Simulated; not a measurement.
# Geometry relaxation of Eu$_{2}$PAt (part 3 of 3)

The same run, continued: Eu$_{2}$PAt (R-3m, 4 atoms in the cell); DFT PBEsol, scalar-relativistic, plane waves, PAW, spin-polarised; cutoff 600 eV, 4×4×4 k-mesh, Gaussian smearing of 0.05 eV, collinear spins. The structure was built on a prototype by a generator; it need not be a known phase.

Geometry of the input (Å; fractional positions):
```
2.4381  1.4076  8.4564
-2.4381  1.4076  8.4564
0.0000  -2.8152  8.4564
Eu 0.2327  0.2327  0.2327
Eu 0.7673  0.7673  0.7673
P  0.5000  0.5000  0.5000
At 0.0000  0.0000  0.0000
```

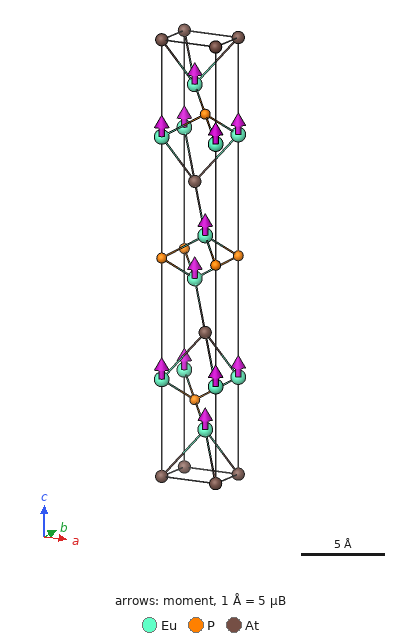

Figure 1. Magnetic moments of the sites as pink arrows (ball-and-stick view of the cell 3 times as large as that of the calculation, set on its symmetry axes, seen slightly off an axis); small moments hardly show. The run is collinear, so the axis drawn is arbitrary. Site moments: Eu1, Eu2 (6.86 μB); P3 (−0.11 μB). They are counted near the atoms and needn't add up to the moment of the cell. Atoms are counted from 1 in the order of the input.

## Summary

| quantity | value |
| --- | --- |
| outcome | converged |
| space group (tolerance 0.01 Å) | R-3m (166) |
| electrons treated | 64 |
| free energy | −35665.4003 eV |
| Fermi energy | 6.948 eV |
| gap on the k-point mesh | 0.12 eV |
| net moment of the cell | 14.00 μB |
| integrated absolute moment | 14.27 μB |
| pressure | −5.43 GPa |
| final volume | 174.13 Å³ |
| largest force (length of the vector) at the end | 0.026 eV/Å |
| final cell | a = 9.292 Å, b = 9.292 Å, c = 9.292 Å, α = 29.68°, β = 29.68°, γ = 29.68° |
| hardware | 4 threads of Arm Neoverse V1, 24 GiB of memory available, shared host |
| wall time | 36 s (CPU time 2.3 min) |
| peak memory | 0.97 GiB |

## Remarks

The program warns: the cutoff is below the recommended one. Spin–orbit coupling is left out, which matters for At.
